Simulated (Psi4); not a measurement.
## BNH₆: single-point calculation

- system: BNH₆, SMILES [BH3-][NH3+]
- method: CCSD(T)/jun-cc-pVDZ, RHF (Psi4 1.11)

The geometry comes from this level: PBE0-D4/def2-TZVP.

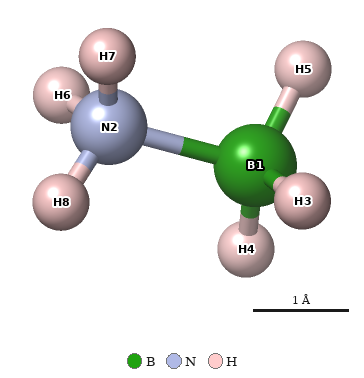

Fig. 1: The structure as given in the input (ball-and-stick view, seen at a tilt; atoms are numbered from 1 in the order of the input).

## The input (bh6n.py)
```python
import psi4

psi4.set_memory('1600 MB')
psi4.set_num_threads(1)
psi4.set_output_file('bh6n.out', False)

molecule = psi4.geometry("""
B     -0.36150461     0.47394331    -1.46529364
N      0.39022844    -0.48206913     1.38271261
H     -0.14777658    -1.37647651    -2.79868439
H     -2.51824903     1.22775506    -1.29861979
H      1.14215047     2.12896545    -1.96229161
H      0.26607344     0.95809115     2.64315993
H      2.18565724    -1.15518958     1.42731014
H     -0.78234662    -1.88311208     1.96626003
units au
symmetry c1
""")

psi4.set_options({
    'reference': 'rhf',
    'puream': True,
    'scf_type': 'pk',
    'num_frozen_docc': 2,
})

energy_value = psi4.energy('ccsd(t)/jun-cc-pVDZ')
print('E =', round(energy_value, 9))
for k, v in sorted(psi4.core.scalar_variables().items()):
    print(f'{k:45s} {v:18.10f}')
```

Run on 1 thread of AMD EPYC (Zen 2), 12 GiB of memory available, shared host.

Launched with:
```bash
python bh6n.py
```

## Output
```
Psi4 1.11 release

   => Loading Basis Set <=

    Name: JUN-CC-PVDZ
    Role: ORBITAL
    Keyword: BASIS

         ---------------------------------------------------------
                                   SCF
                              RHF Reference
                        1 Threads,   1525 MiB Core
         ---------------------------------------------------------

  ==> Geometry <==

    Molecular point group: c1
    Full point group: C1

    Geometry (in Bohr), charge = 0, multiplicity = 1:

       Center              X                  Y                   Z               Mass
    ------------   -----------------  -----------------  -----------------  -----------------
         B           -0.414021217365     0.526533364388    -1.568557854352    11.009305360000
         N            0.337711832635    -0.429479075612     1.279448395648    14.003074004430
         H           -0.200293187365    -1.323886455612    -2.901948604352     1.007825032230
         H           -2.570765637365     1.280345114388    -1.401884004352     1.007825032230
         H            1.089633862635     2.181555504388    -2.065555824352     1.007825032230
         H            0.213556832635     1.010681204388     2.539895715648     1.007825032230
         H            2.133140632635    -1.102599525612     1.324045925648     1.007825032230
         H           -0.834863227365    -1.830522025612     1.862995815648     1.007825032230

  Running in c1 symmetry.

  Rotational constants: A =      2.46006  B =      0.59897  C =      0.59896 [cm^-1]
  Rotational constants: A =  73750.85617  B =  17956.54549  C =  17956.43346 [MHz]
  Nuclear repulsion =   40.754562780604559

  Charge       = 0
  Multiplicity = 1
  Electrons    = 18
  Nalpha       = 9
  Nbeta        = 9

  ==> Algorithm <==

  SCF Algorithm Type is PK.
  DIIS enabled.
  MOM disabled.
  Fractional occupation disabled.
  Guess Type is SAD.
  Energy threshold   = 1.00e-08
  Density threshold  = 1.00e-08
  Integral threshold = 1.00e-12

  ==> Primary Basis <==

  Basis Set: JUN-CC-PVDZ
    Blend: JUN-CC-PVDZ
    Number of shells: 34
    Number of basis functions: 66
    Number of Cartesian functions: 68
    Spherical Harmonics?: true
    Max angular momentum: 2

  ==> Integral Setup <==

  Using in-core PK algorithm.
   Calculation information:
      Number of atoms:                   8
      Number of AO shells:              34
      Number of primitives:             78
      Number of atomic orbitals:        68
      Number of basis functions:        66

      Integral cutoff                 1.00e-12
      Number of threads:                 1

  Performing in-core PK
  Using 4890732 doubles for integral storage.
  We computed 177310 shell quartets total.
  Whereas there are 177310 unique shell quartets.

  ==> DiskJK: Disk-Based J/K Matrices <==

    J tasked:                  Yes
    K tasked:                  Yes
    wK tasked:                  No
    Memory [MiB]:             1144
    Schwarz Cutoff:          1E-12

  Minimum eigenvalue in the overlap matrix is 1.8763058511E-03.
  Reciprocal condition number of the overlap matrix is 2.6688465638E-04.
    Using symmetric orthogonalization.

  ==> Pre-Iterations <==

  SCF Guess: Superposition of Atomic Densities via on-the-fly atomic UHF (no occupation information).

   -------------------------
    Irrep   Nso     Nmo
   -------------------------
     A         66      66
   -------------------------
    Total      66      66
   -------------------------

  ==> Iterations <==

                        Total Energy        Delta E     RMS |[F,P]|

   @RHF iter SAD:   -81.98594167952024   -8.19859e+01   0.00000e+00
   @RHF iter   1:   -82.52800724903724   -5.42066e-01   5.90428e-03 ADIIS/DIIS
   @RHF iter   2:   -82.61240040629886   -8.43932e-02   2.31360e-03 ADIIS/DIIS
   @RHF iter   3:   -82.62392325580846   -1.15228e-02   5.41454e-04 ADIIS/DIIS
   @RHF iter   4:   -82.62495761710065   -1.03436e-03   1.62821e-04 ADIIS/DIIS
   @RHF iter   5:   -82.62503629239622   -7.86753e-05   2.81167e-05 DIIS
   @RHF iter   6:   -82.62504080064981   -4.50825e-06   4.71680e-06 DIIS
   @RHF iter   7:   -82.62504092712201   -1.26472e-07   9.23441e-07 DIIS
   @RHF iter   8:   -82.62504093157094   -4.44892e-09   1.63011e-07 DIIS
   @RHF iter   9:   -82.62504093173123   -1.60298e-10   2.34044e-08 DIIS
   @RHF iter  10:   -82.62504093173442   -3.18323e-12   3.93738e-09 DIIS
  Energy and wave function converged.

  ==> Post-Iterations <==

    Orbital Energies [Eh]
    ---------------------

    Doubly Occupied:

       1A    -15.650913     2A     -7.531975     3A     -1.251587
       4A     -0.727270     5A     -0.727232     6A     -0.712274
       7A     -0.510307     8A     -0.410053     9A     -0.410034

    Virtual:

      10A      0.032685    11A      0.070846    12A      0.070847
      13A      0.090726    14A      0.132935    15A      0.151894
      16A      0.151900    17A      0.192677    18A      0.276957
      19A      0.276979    20A      0.314336    21A      0.314349
      22A      0.322221    23A      0.395360    24A      0.443907
      25A      0.528549    26A      0.528560    27A      0.637321
      28A      0.777245    29A      0.777260    30A      0.861429
      31A      0.861461    32A      0.872988    33A      0.960262
      34A      0.960276    35A      0.980163    36A      1.021048
      37A      1.021071    38A      1.084068    39A      1.133411
      40A      1.422219    41A      1.422234    42A      1.556085
      43A      1.570771    44A      1.570787    45A      1.652594
      46A      1.673772    47A      1.836414    48A      1.958348
      49A      1.958385    50A      1.984418    51A      2.068975
      52A      2.068979    53A      2.212522    54A      2.214952
      55A      2.215025    56A      2.441260    57A      2.441298
      58A      2.568325    59A      2.589202    60A      2.589270
      61A      2.668431    62A      2.774424    63A      2.774445
      64A      3.005241    65A      3.268593    66A      3.268612

    Final Occupation by Irrep:
              A
    DOCC [     9 ]
    NA   [     9 ]
    NB   [     9 ]

  @RHF Final Energy:   -82.62504093173442

   => Energetics <=

    Nuclear Repulsion Energy =             40.7545627806045587
    One-Electron Energy =                -190.8959184971835441
    Two-Electron Energy =                  67.5163147848445533
    Total Energy =                        -82.6250409317344179

Computation Completed

Properties will be evaluated at   0.000000,   0.000000,   0.000000 [a0]

Properties computed using the SCF density matrix

 Multipole Moments:

 ------------------------------------------------------------------------------------
     Multipole            Electronic (a.u.)      Nuclear  (a.u.)        Total (a.u.)
 ------------------------------------------------------------------------------------

 L = 1.  Multiply by 2.5417464519 to convert [e a0] to [Debye]
 Dipole X            :          0.4084851            0.1242860            0.5327711
 Dipole Y            :         -0.5192845           -0.1581129           -0.6773974
 Dipole Z            :          1.5471663            0.4708985            2.0180648
 Magnitude           :                                                    2.1943787

 ------------------------------------------------------------------------------------

	total time  =          1 seconds =       0.02 minutes
 MINTS: Wrapper to libmints.

   Calculation information:
      Number of threads:                 1
      Number of atoms:                   8
      Number of AO shells:              34
      Number of SO shells:              34
      Number of primitives:             78
      Number of atomic orbitals:        68
      Number of basis functions:        66

      Number of irreps:                  1
      Integral cutoff                 1.00e-12
      Number of functions per irrep: [  66 ]

 OEINTS: Overlap, kinetic, potential, dipole, and quadrupole integrals
         stored in file 35.

      Computing two-electron integrals...done
      Computed 2419512 non-zero two-electron integrals.
        Stored in file 33.

	Wfn Parameters:
	--------------------
	Wavefunction         = CCSD_T
	Number of irreps     = 1
	Number of MOs        = 66
	Number of active MOs = 64
	AO-Basis             = NONE
	Semicanonical        = false
	Reference            = RHF
	Print Level          = 1

	IRREP	# MOs	# FZDC	# DOCC	# SOCC	# VIRT	# FZVR
	-----	-----	------	------	------	------	------
	 A	   66	    2	    7	    0	    57	    0
	Transforming integrals...
	IWL integrals will be deleted.
	(OO|OO)...
	Presorting SO-basis two-electron integrals.
	Sorting File: SO Ints (nn|nn) nbuckets = 1
	Constructing frozen core operators
	Starting first half-transformation.
	Sorting half-transformed integrals.
	First half integral transformation complete.
	Starting second half-transformation.
	Two-electron integral transformation complete.
	(OO|OV)...
	Starting second half-transformation.
	Two-electron integral transformation complete.
	(OO|VV)...
	Starting second half-transformation.
	Two-electron integral transformation complete.
	(OV|OO)...
	Starting first half-transformation.
	Sorting half-transformed integrals.
	First half integral transformation complete.
	Starting second half-transformation.
	Two-electron integral transformation complete.
	(OV|OV)...
	Starting second half-transformation.
	Two-electron integral transformation complete.
	(OV|VV)...
	Starting second half-transformation.
	Two-electron integral transformation complete.
	(VV|OO)...
	Starting first half-transformation.
	Sorting half-transformed integrals.
	First half integral transformation complete.
	Starting second half-transformation.
	Two-electron integral transformation complete.
	(VV|OV)...
	Starting second half-transformation.
	Two-electron integral transformation complete.
	(VV|VV)...
	Starting second half-transformation.
	Two-electron integral transformation complete.
	Frozen core energy     =    -81.74890695562810

	Size of irrep 0 of <ab|cd> integrals:     10.556 (MW) /     84.448 (MB)
	Total:                                    10.556 (MW) /     84.448 (MB)

	Size of irrep 0 of <ia|bc> integrals:      1.296 (MW) /     10.371 (MB)
	Total:                                     1.296 (MW) /     10.371 (MB)

	Size of irrep 0 of tijab amplitudes:       0.159 (MW) /      1.274 (MB)
	Total:                                     0.159 (MW) /      1.274 (MB)

	Nuclear Rep. energy          =     40.75456278060456
	SCF energy                   =    -82.62504093173442
	One-electron energy          =    -73.76388009831044
	Two-electron energy          =     32.13318334159948
	Reference energy             =    -82.62504093173450

	total time  =          2 seconds =       0.03 minutes
            **************************
            *                        *
            *        CCENERGY        *
            *                        *
            **************************

    Nuclear Rep. energy (wfn)     =   40.754562780604559
    SCF energy          (wfn)     =  -82.625040931734418
    Reference energy    (file100) =  -82.625040931734503

    Input parameters:
    -----------------
    Wave function   =     CCSD_T
    Reference wfn   =     RHF
    Brueckner       =     No
    Memory (Mbytes) =     1600.0
    Maxiter         =     50
    R_Convergence   =     1.0e-07
    E_Convergence   =     1.0e-06
    Restart         =     Yes
    DIIS            =     Yes
    AO Basis        =     NONE
    ABCD            =     NEW
    Cache Level     =     2
    Cache Type      =     LOW
    Print Level     =     1
    Num. of threads =     1
    # Amps to Print =     10
    Print MP2 Amps? =     No
    Analyze T2 Amps =     No
    Print Pair Ener =     No
    Local CC        =     No
    SCS-MP2         =     False
    SCSN-MP2        =     False
    SCS-CCSD        =     False

MP2 correlation energy -0.2994374320119801
                Solving CC Amplitude Equations
                ------------------------------
  Iter             Energy              RMS        T1Diag      D1Diag    New D1Diag    D2Diag
  ----     ---------------------    ---------   ----------  ----------  ----------   --------
     0        -0.299437432011980    0.000e+00    0.000000    0.000000    0.000000    0.117171
     1        -0.325166513825902    5.196e-02    0.005597    0.013167    0.013167    0.130169
     2        -0.335076195361288    1.637e-02    0.006921    0.015810    0.015810    0.137650
     3        -0.335702516816089    3.789e-03    0.007496    0.017485    0.017485    0.138637
     4        -0.335741429723700    1.161e-03    0.007616    0.017724    0.017724    0.138778
     5        -0.335759239133518    2.864e-04    0.007650    0.017834    0.017834    0.138784
     6        -0.335759145335024    8.089e-05    0.007659    0.017862    0.017862    0.138779
     7        -0.335758736481399    2.036e-05    0.007661    0.017866    0.017866    0.138778
     8        -0.335758922506597    6.182e-06    0.007661    0.017868    0.017868    0.138779
     9        -0.335758865464762    1.595e-06    0.007661    0.017868    0.017868    0.138779
    10        -0.335758827219060    4.937e-07    0.007661    0.017868    0.017868    0.138779
    11        -0.335758834801038    1.367e-07    0.007661    0.017868    0.017868    0.138779
    12        -0.335758836284980    3.623e-08    0.007661    0.017868    0.017868    0.138779

    Iterations converged.

    Largest TIA Amplitudes:
              4  12        -0.0108245890
              6  10         0.0082482571
              5  11         0.0082468236
              2  44         0.0055549395
              1  45        -0.0055540717
              4   4         0.0048155416
              4  32         0.0045826038
              4  17         0.0044298781
              4   0         0.0040961106
              6  18         0.0040576046

    Largest TIjAb Amplitudes:
      5   5  15  15        -0.0316833090
      6   6  16  16        -0.0316831883
      2   2   8   8        -0.0235198499
      1   1   9   9        -0.0235104016
      4   4  12  12        -0.0233607450
      6   6  10  10        -0.0222784237
      5   5  11  11        -0.0222709041
      5   6  15  16        -0.0206972162
      6   5  16  15        -0.0206972162
      4   4  17  17        -0.0203863870

    SCF energy       (wfn)                    =  -82.625040931734418
    Reference energy (file100)                =  -82.625040931734503

    Opposite-spin MP2 correlation energy      =   -0.238175200309739
    Same-spin MP2 correlation energy          =   -0.061262231702241
    Singles MP2 correlation energy            =   -0.000000000000000
    MP2 correlation energy                    =   -0.299437432011980
      * MP2 total energy                      =  -82.924478363746488

    Opposite-spin CCSD correlation energy     =   -0.277890837955484
    Same-spin CCSD correlation energy         =   -0.057867998329497
    Singles CCSD correlation energy           =    0.000000000000000
    CCSD correlation energy                   =   -0.335758836284980
      * CCSD total energy                     =  -82.960799768019484

            **************************
            *                        *
            *        CCTRIPLES       *
            *                        *
            **************************

    Wave function   =    CCSD_T
    Reference wfn   =      RHF

    Nuclear Rep. energy (wfn)                =   40.754562780604559
    SCF energy          (wfn)                =  -82.625040931734418
    Reference energy    (file100)            =  -82.625040931734503
    CCSD energy         (file100)            =   -0.335758836284980
    Total CCSD energy   (file100)            =  -82.960799768019484

    Number of ijk index combinations:               84
    Approx. words needed per explicit thread:          740772
    Number of threads for explicit ijk threading:    1

    MKL num_threads set to 1 for explicit threading.

    (T) energy                                =   -0.007484289079182
      * CCSD(T) total energy                  =  -82.968284057098671
```

## Standard output
```
E = -82.968284057
(T) CORRECTION ENERGY                              -0.0074842891
CC D1 DIAGNOSTIC                                    0.0178684572
CC D2 DIAGNOSTIC                                    0.1387786595
CC NEW D1 DIAGNOSTIC                                0.0178684572
CC T1 DIAGNOSTIC                                    0.0076612672
CCSD CORRELATION ENERGY                            -0.3357588363
CCSD DOUBLES ENERGY                                -0.3357588363
CCSD ITERATIONS                                    12.0000000000
CCSD OPPOSITE-SPIN CORRELATION ENERGY              -0.2778908380
CCSD SAME-SPIN CORRELATION ENERGY                  -0.0578679983
CCSD SINGLES ENERGY                                 0.0000000000
CCSD TOTAL ENERGY                                 -82.9607997680
CCSD(T) CORRELATION ENERGY                         -0.3432431254
CCSD(T) TOTAL ENERGY                              -82.9682840571
CURRENT CORRELATION ENERGY                         -0.3432431254
CURRENT ENERGY                                    -82.9682840571
CURRENT REFERENCE ENERGY                          -82.6250409317
DD SOLVATION ENERGY                                 0.0000000000
HF KINETIC ENERGY                                  82.5005284161
HF POTENTIAL ENERGY                              -165.1255693478
HF TOTAL ENERGY                                   -82.6250409317
HF VIRIAL RATIO                                     2.0015092329
MP2 CORRELATION ENERGY                             -0.2994374320
MP2 DOUBLES ENERGY                                 -0.2994374320
MP2 OPPOSITE-SPIN CORRELATION ENERGY               -0.2381752003
MP2 SAME-SPIN CORRELATION ENERGY                   -0.0612622317
MP2 SINGLES ENERGY                                 -0.0000000000
MP2 TOTAL ENERGY                                  -82.9244783637
NUCLEAR REPULSION ENERGY                           40.7545627806
ONE-ELECTRON ENERGY                              -190.8959184972
PCM POLARIZATION ENERGY                             0.0000000000
PE ENERGY                                           0.0000000000
SCF ITERATION ENERGY                              -82.6250409317
SCF ITERATIONS                                     10.0000000000
SCF TOTAL ENERGY                                  -82.6250409317
TWO-ELECTRON ENERGY                                67.5163147848
```

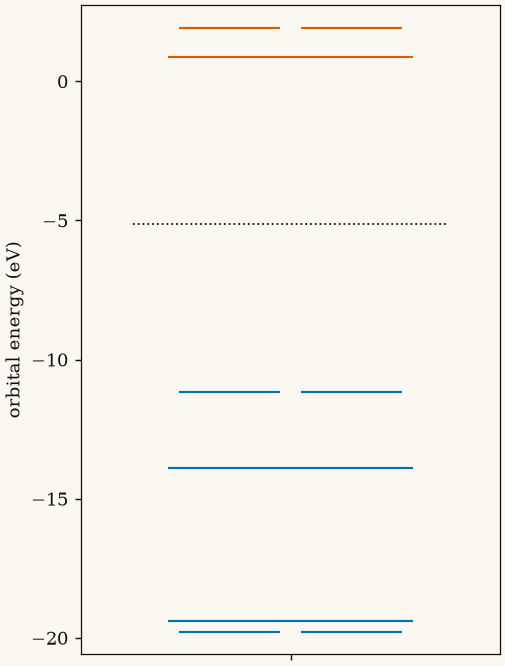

Fig. 2: Orbital energies near the frontier (SCF reference); the dotted line parts filled from empty levels, and levels within 0.02 eV of each other stand side by side. Highest filled −11.16 eV, lowest empty 0.89 eV, 12.05 eV apart.

## Summary

```tsv
quantity	value
outcome	converged
total energy	−82.968284 hartree
SCF energy	−82.625041 hartree
MP2 energy	−82.924478 hartree
CCSD energy	−82.960800 hartree
correlation energy	−0.343243 hartree
(T) correction	−0.007484 hartree
basis functions	66
T1 diagnostic	0.008
HOMO of the SCF reference	−11.16 eV
LUMO of the SCF reference	0.89 eV
wall time	12 s
peak memory	0.36 GiB
```
